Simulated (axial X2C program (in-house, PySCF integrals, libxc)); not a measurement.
# Relativistic diatomic calculation, with input and output: FrNa

FrNa, single determinant with M_S = 0 and |Λ| = 0. Computed at this level: r2SCAN, spin-free X2C-1e, Fr dyall-cv3z, Na dyall-cv3z (cores contracted) (axial X2C program (in-house, PySCF integrals, libxc)).

### Log
```
spin-free X2C-1e  r2SCAN
basis functions 253  fitting functions 1250  grid points 5090
iter        total energy     max residual
   1     -24427.949141852     4.80e-01
   2     -24427.952889554     6.70e-03
   3     -24427.952971968     3.74e-02
   4     -24427.953097550     4.58e-04
   5     -24427.953097752     1.28e-04
   6     -24427.953097947     1.38e-04
   7     -24427.953097957     2.60e-05
   8     -24427.953097962     9.25e-06
converged
one-electron -33542.76584559  Coulomb 9437.49231432  exact exchange 0.00000000  xc functional -453.23450118  nuclear repulsion 130.55493448
```

### The points of the curve

| R (Å) | E (hartree) | dipole (D; origin at the first atom, positive when the second is positive) | highest filled (eV) | lowest empty (eV) |
| --- | --- | --- | --- | --- |
| 3.375 | −24427.947884 | −3.63 | −2.72 | −1.32 |
| 3.530 | −24427.950542 | −3.78 | −2.69 | −1.34 |
| 3.646 | −24427.951894 | −3.90 | −2.66 | −1.37 |
| 3.763 | −24427.952712 | −4.02 | −2.64 | −1.39 |
| 3.879 | −24427.953098 | −4.14 | −2.62 | −1.42 |
| 4.015 | −24427.953116 | −4.28 | −2.59 | −1.45 |
| 4.151 | −24427.952695 | −4.42 | −2.57 | −1.49 |
| 4.325 | −24427.951711 | −4.58 | −2.55 | −1.54 |
| 4.538 | −24427.949992 | −4.77 | −2.52 | −1.60 |
| 4.849 | −24427.946892 | −5.02 | −2.49 | −1.69 |

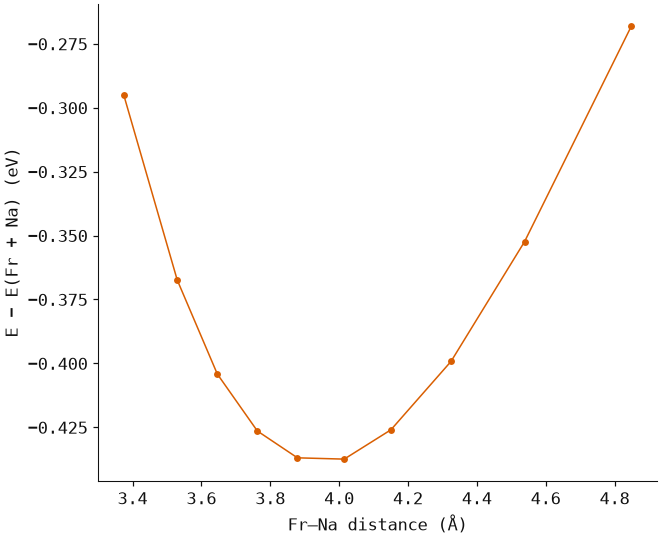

Fig. 1: Energy at 10 bond lengths, for one set of occupations held fixed; the line joins the points. A polynomial of degree 6 through 9 points gives rₑ = 3.947 Å, ωₑ = 93.23 cm⁻¹, ωₑxₑ = 0.30 cm⁻¹ and Bₑ = 0.05191 cm⁻¹. The minimum lies 0.44 eV below Fr + Na, each computed as one determinant at the same level.

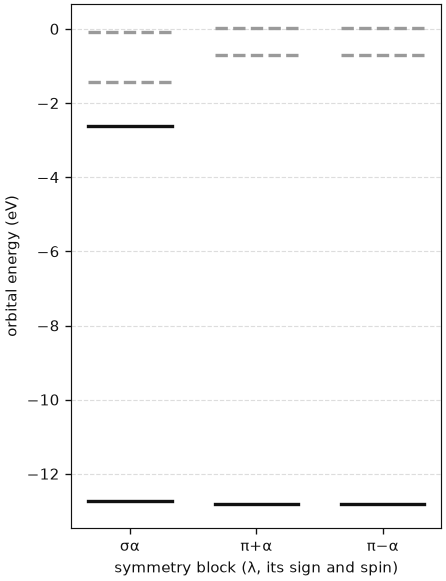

Fig. 2: Orbital energies near the frontier at 3.88 Å, filled (solid) and empty (dashed); a label such as π−α means λ = −1 and α spin, and the β levels equal the α ones. The highest filled orbital (σα; 52 % Na s, 38 % Fr s) lies at −2.62 eV, the lowest empty one (σα; 34 % Fr s, 24 % Fr p) at −1.42 eV.

### Input
```
{"zs": [87, 11], "q": 0, "bas": ["dyall-cv3z", "dyall-cv3z"], "levels": ["PBE0", "HF", "r2SCAN"], "cc": true, "r0": 3.78, "thr": -1.0, "nmax": 90, "npts": 10, "nst": 2, "ntry": 6}
```

The line is the task of a batch: nuclear charges, charge, bases, the levels to run, a first guess of the distance and further settings. This report covers r2SCAN without spin-orbit coupling. The log is that of the reference distance 3.879 Å.

Launched within a batch (the task file carries these settings):
```bash
python <driver script> task.json out
```

### Key numbers

- outcome: converged
- bond length rₑ: 3.947 Å
- ωₑ: 93.23 cm⁻¹
- energy at the minimum: −24427.95316 hartree
- depth below the fragments: 0.44 eV
- hardware: 1 thread of Arm Neoverse V1, 24 GiB of memory available, shared host
- wall time: 7.1 s
- peak memory: 0.76 GiB
